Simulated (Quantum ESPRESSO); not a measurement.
# Single-point calculation of PtSe

- system: PtSe (2 atoms in the cell)
- method: Kohn-Sham DFT of a periodic cell, PBE, SG15 PBE 1.2, no spin polarisation (Quantum ESPRESSO 7.5)

The structure was built on a prototype by a generator; it need not be a known phase.

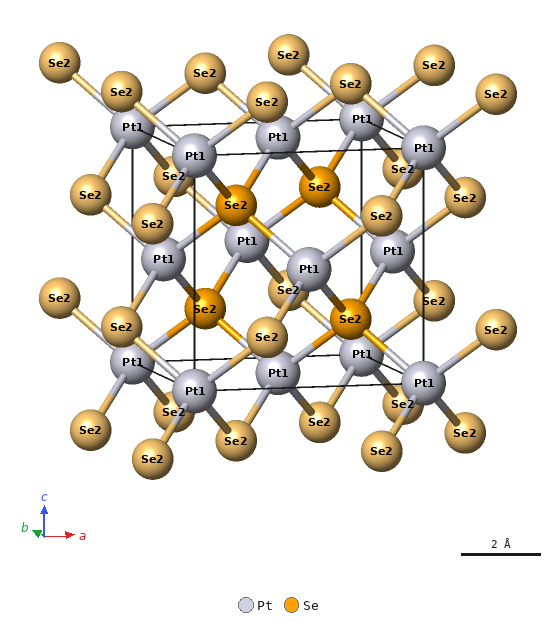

Figure 1. The structure (ball-and-stick view of the cell 4 times as large as that of the calculation, set on its symmetry axes, seen slightly off an axis; neighbours outside the cell are drawn fainter; atoms are numbered from 1 in the order of the input). An atom can appear more than once, as a periodic image. Near neighbours in the periodic cell (some may lie outside the picture): Pt has 4 Se at 2.63 Å; Se has 4 Pt at 2.63 Å.

## Summary

| quantity | value |
| --- | --- |
| outcome | converged |
| space group (tolerance 0.01 Å) | F-43m (216) |
| electrons treated | 24 |
| free energy | −3557.8382 eV |
| Fermi energy | 7.148 eV |
| gap on the k-point mesh | none (metallic) |
| pressure | −10.79 GPa |
| largest force (length of the vector) | under 0.001 eV/Å |
| hardware | 2 threads of Arm Neoverse V1, 24 GiB of memory available, shared host |
| wall time | 7.9 s (CPU time 16 s) |
| peak memory | 0.16 GiB |

Points of doubt noted for this run: coarse mesh. Spin–orbit coupling is left out, which matters for Pt. The cell is under a tension of 10.8 GPa at this level, so it is not at its equilibrium volume.

## Input file
```
&CONTROL
  calculation = 'scf'
  prefix = 'pwscf'
  outdir = './tmp'
  pseudo_dir = './pseudo'
  tprnfor = .true.
  tstress = .true.
  disk_io = 'nowf'
/
&SYSTEM
  ibrav = 0
  nat = 2
  ntyp = 2
  ecutwfc = 70
  nbnd = 19
  occupations = 'smearing'
  smearing = 'fd'
  degauss = 0.00367493
/
&ELECTRONS
  conv_thr = 4d-10
  electron_maxstep = 120
  mixing_beta = 0.5
/
ATOMIC_SPECIES
Pt   195.0840 Pt_ONCV_PBE-1.2.upf
Se    78.9710 Se_ONCV_PBE-1.2.upf
CELL_PARAMETERS angstrom
   0.0000000000    3.0374472300    3.0374472300
   3.0374472300    0.0000000000    3.0374472300
   3.0374472300    3.0374472300    0.0000000000
ATOMIC_POSITIONS crystal
Pt     0.0000000000    0.0000000000    0.0000000000
Se     0.2500000000    0.2500000000    0.2500000000
K_POINTS automatic
4 4 4 0 0 0
```

Command:
```bash
OMP_NUM_THREADS=1 mpirun -n 2 pw.x -nk 2 -in pw.in > pw.out
```

## The program's output
```
This program is part of the open-source Quantum ESPRESSO suite
     for quantum simulation of materials; please cite
         "P. Giannozzi et al., J. Phys.:Condens. Matter 21 395502 (2009);
         "P. Giannozzi et al., J. Phys.:Condens. Matter 29 465901 (2017);
         "P. Giannozzi et al., J. Chem. Phys. 152 154105 (2020);
          URL
     in publications or presentations arising from this work. More details at

     Message from routine setup:
     using ibrav=0 with symmetry is DISCOURAGED, use correct ibrav instead

     K-points division:     npool     =       2
     Subspace diagonalization in iterative solution of the eigenvalue problem:
     a serial algorithm will be used

     G-vector sticks info
     --------------------
     sticks:   dense  smooth     PW     G-vecs:    dense   smooth      PW
     Sum        1273    1273    367                29939    29939    4645

     Using Slab Decomposition

     bravais-lattice index     =            0
     lattice parameter (alat)  =       8.1175  a.u.
     unit-cell volume          =     378.2273 (a.u.)^3
     number of atoms/cell      =            2
     number of atomic types    =            2
     number of electrons       =        24.00
     number of Kohn-Sham states=           19
     kinetic-energy cutoff     =      70.0000  Ry
     charge density cutoff     =     280.0000  Ry
     scf convergence threshold =      4.0E-10
     mixing beta               =       0.5000
     number of iterations used =            8  plain     mixing
     Exchange-correlation= PBE
                           (   1   4   3   4   0   0   0)

     celldm(1)=   8.117506  celldm(2)=   0.000000  celldm(3)=   0.000000
     celldm(4)=   0.000000  celldm(5)=   0.000000  celldm(6)=   0.000000

     crystal axes: (cart. coord. in units of alat)
               a(1) = (   0.000000   0.707107   0.707107 )
               a(2) = (   0.707107   0.000000   0.707107 )
               a(3) = (   0.707107   0.707107   0.000000 )

     reciprocal axes: (cart. coord. in units 2 pi/alat)
               b(1) = ( -0.707107  0.707107  0.707107 )
               b(2) = (  0.707107 -0.707107  0.707107 )
               b(3) = (  0.707107  0.707107 -0.707107 )

     PseudoPot. # 1 for Pt read from file:
     Pt_ONCV_PBE-1.2.upf
     Pseudo is Norm-conserving, Zval = 18.0
     Generated using ONCVPSP code by D. R. Hamann
     Using radial grid of  602 points,  8 beta functions with:
                l(1) =   0
                l(2) =   0
                l(3) =   1
                l(4) =   1
                l(5) =   2
                l(6) =   2
                l(7) =   3
                l(8) =   3

     PseudoPot. # 2 for Se read from file:
     Se_ONCV_PBE-1.2.upf
     Pseudo is Norm-conserving, Zval =  6.0
     Generated using ONCVPSP code by D. R. Hamann
     Using radial grid of  602 points,  6 beta functions with:
                l(1) =   0
                l(2) =   0
                l(3) =   1
                l(4) =   1
                l(5) =   2
                l(6) =   2

     atomic species   valence    mass     pseudopotential
     Pt               18.00   195.08400     Pt( 1.00)
     Se                6.00    78.97100     Se( 1.00)

     24 Sym. Ops. (no inversion) found

   Cartesian axes

     site n.     atom                  positions (alat units)
         1        Pt     tau(   1) = (   0.0000000   0.0000000   0.0000000  )
         2        Se     tau(   2) = (   0.3535534   0.3535534   0.3535534  )

     number of k points=     8  Fermi-Dirac smearing, width (Ry)=  0.0037
                       cart. coord. in units 2pi/alat
        k(    1) = (   0.0000000   0.0000000   0.0000000), wk =   0.0312500
        k(    2) = (   0.1767767   0.1767767  -0.1767767), wk =   0.2500000
        k(    3) = (  -0.3535534  -0.3535534   0.3535534), wk =   0.1250000
        k(    4) = (   0.3535534   0.0000000   0.0000000), wk =   0.1875000
        k(    5) = (  -0.1767767  -0.5303301   0.5303301), wk =   0.7500000
        k(    6) = (   0.0000000  -0.3535534   0.3535534), wk =   0.3750000
        k(    7) = (  -0.7071068   0.0000000   0.0000000), wk =   0.0937500
        k(    8) = (  -0.7071068   0.3535534   0.0000000), wk =   0.1875000

     Dense  grid:    29939 G-vectors     FFT dimensions: (  45,  45,  45)

     Initial potential from superposition of free atoms

     starting charge      23.9552, renormalised to      24.0000
     Starting wfcs are random

     Self-consistent Calculation

     iteration #  1     ecut=    70.00 Ry     beta= 0.50
     Davidson diagonalization with overlap
     ethr =  1.00E-02,  avg # of iterations =  9.1

     Threshold (ethr) on eigenvalues was too large:
     Diagonalizing with lowered threshold

     Davidson diagonalization with overlap
     ethr =  3.36E-04,  avg # of iterations =  2.0

     total energy              =    -261.45812982 Ry
     estimated scf accuracy    <       0.09242968 Ry

     iteration #  2     ecut=    70.00 Ry     beta= 0.50
     Davidson diagonalization with overlap
     ethr =  3.85E-04,  avg # of iterations =  2.0

     total energy              =    -261.47697645 Ry
     estimated scf accuracy    <       0.11497432 Ry

     iteration #  3     ecut=    70.00 Ry     beta= 0.50
     Davidson diagonalization with overlap
     ethr =  3.85E-04,  avg # of iterations =  1.9

     total energy              =    -261.49601853 Ry
     estimated scf accuracy    <       0.00149784 Ry

     iteration #  4     ecut=    70.00 Ry     beta= 0.50
     Davidson diagonalization with overlap
     ethr =  6.24E-06,  avg # of iterations =  5.9

     total energy              =    -261.49627675 Ry
     estimated scf accuracy    <       0.00003237 Ry

     iteration #  5     ecut=    70.00 Ry     beta= 0.50
     Davidson diagonalization with overlap
     ethr =  1.35E-07,  avg # of iterations =  2.4

     total energy              =    -261.49628055 Ry
     estimated scf accuracy    <       0.00000666 Ry

     iteration #  6     ecut=    70.00 Ry     beta= 0.50
     Davidson diagonalization with overlap
     ethr =  2.78E-08,  avg # of iterations =  2.0

     total energy              =    -261.49628119 Ry
     estimated scf accuracy    <       0.00000059 Ry

     iteration #  7     ecut=    70.00 Ry     beta= 0.50
     Davidson diagonalization with overlap
     ethr =  2.45E-09,  avg # of iterations =  2.0

     total energy              =    -261.49628133 Ry
     estimated scf accuracy    <       0.00000017 Ry

     iteration #  8     ecut=    70.00 Ry     beta= 0.50
     Davidson diagonalization with overlap
     ethr =  7.26E-10,  avg # of iterations =  1.0

     total energy              =    -261.49628134 Ry
     estimated scf accuracy    <          6.8E-09 Ry

     iteration #  9     ecut=    70.00 Ry     beta= 0.50
     Davidson diagonalization with overlap
     ethr =  2.85E-11,  avg # of iterations =  3.0

     total energy              =    -261.49628134 Ry
     estimated scf accuracy    <          1.5E-09 Ry

     iteration # 10     ecut=    70.00 Ry     beta= 0.50
     Davidson diagonalization with overlap
     ethr =  6.21E-12,  avg # of iterations =  2.0

     End of self-consistent calculation

          k = 0.0000 0.0000 0.0000 (  3719 PWs)   bands (ev):

   -90.5522 -44.6617 -44.6617 -44.6617  -6.3502   2.9648   2.9648   2.9648
     5.2150   5.2150   7.6067   8.9783   8.9783   8.9783  13.8774  13.8774
    13.8774  17.3107  19.7210

          k = 0.1768 0.1768-0.1768 (  3741 PWs)   bands (ev):

   -90.5522 -44.6626 -44.6619 -44.6619  -6.1421   2.6120   3.1092   3.1092
     5.2073   5.2073   6.7040   8.4236   8.4236   9.3912  13.3973  14.4998
    14.4998  17.8566  18.4692

          k =-0.3536-0.3536 0.3536 (  3750 PWs)   bands (ev):

   -90.5522 -44.6636 -44.6620 -44.6620  -5.9201   2.4497   3.2328   3.2328
     5.3224   5.3224   5.4599   7.8097   7.8097   9.7123  14.7563  14.7701
    14.7701  17.3678  19.8359

          k = 0.3536 0.0000 0.0000 (  3727 PWs)   bands (ev):

   -90.5522 -44.6626 -44.6621 -44.6621  -6.0725   2.4029   3.2671   3.2671
     4.9996   5.3476   6.9499   7.6496   7.6496  10.4809  12.0656  15.4592
    15.4592  16.2192  19.3842

          k =-0.1768-0.5303 0.5303 (  3737 PWs)   bands (ev):

   -90.5522 -44.6633 -44.6625 -44.6622  -5.8503   2.4021   3.3013   3.4613
     5.1086   5.3633   5.6153   6.8620   7.1511  11.2558  12.9180  15.0231
    15.8760  17.6718  19.9582

          k = 0.0000-0.3536 0.3536 (  3759 PWs)   bands (ev):

   -90.5522 -44.6631 -44.6625 -44.6620  -5.9245   2.5787   3.1058   3.2981
     5.1374   5.2631   6.0793   6.6688   7.9624  10.8986  13.6050  14.1584
    15.1156  18.1622  19.2644

          k =-0.7071 0.0000 0.0000 (  3740 PWs)   bands (ev):

   -90.5522 -44.6636 -44.6624 -44.6624  -5.7761   2.0621   3.7498   3.7498
     5.2449   5.4519   5.4862   6.4013   6.4013  11.5471  11.7592  16.1562
    18.1021  18.1021  19.0280

          k =-0.7071 0.3536 0.0000 (  3736 PWs)   bands (ev):

   -90.5522 -44.6632 -44.6628 -44.6624  -5.7762   2.6184   2.9808   3.7601
     5.0871   5.4821   5.5161   5.9094   7.0274  12.1269  13.3998  14.3508
    15.5369  18.5911  20.2379

     the Fermi energy is     7.1484 ev

!    total energy              =    -261.49628134 Ry
     estimated scf accuracy    <          1.3E-11 Ry
     smearing contrib. (-TS)   =      -0.00223108 Ry
     internal energy E=F+TS    =    -261.49405026 Ry

     The total energy is F=E-TS. E is the sum of the following terms:
     one-electron contribution =    -157.24939216 Ry
     hartree contribution      =      81.74660308 Ry
     xc contribution           =     -27.12484085 Ry
     ewald contribution        =    -158.86642033 Ry

     convergence has been achieved in  10 iterations

     Forces acting on atoms (cartesian axes, Ry/au):

     atom    1 type  1   force =     0.00000000    0.00000000   -0.00000000
     atom    2 type  2   force =    -0.00000000    0.00000000   -0.00000000

     Total force =     0.000000     Total SCF correction =     0.000000

     Computing stress (Cartesian axis) and pressure

          total   stress  (Ry/bohr**3)                   (kbar)     P=     -107.91
  -0.00073354   0.00000000   0.00000000         -107.91        0.00        0.00
   0.00000000  -0.00073354  -0.00000000            0.00     -107.91       -0.00
   0.00000000  -0.00000000  -0.00073354            0.00       -0.00     -107.91

=------------------------------------------------------------------------------=
   JOB DONE.
=------------------------------------------------------------------------------=
```

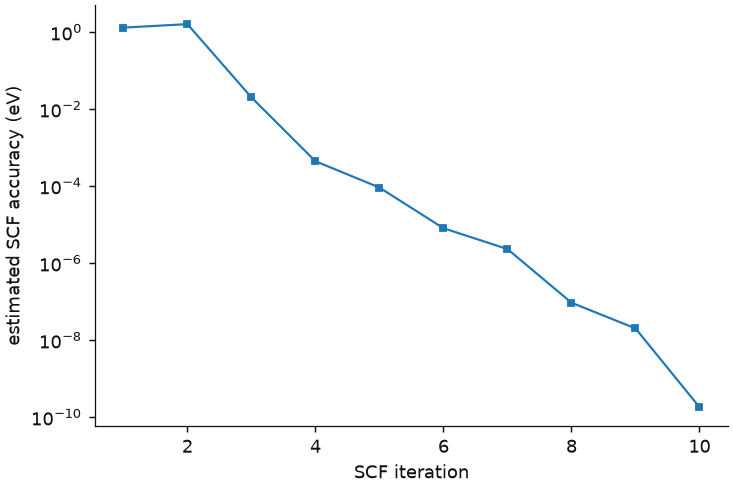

Figure 2. Convergence of the self-consistent field: estimated SCF accuracy against the iteration. The field takes 10 iterations in all.
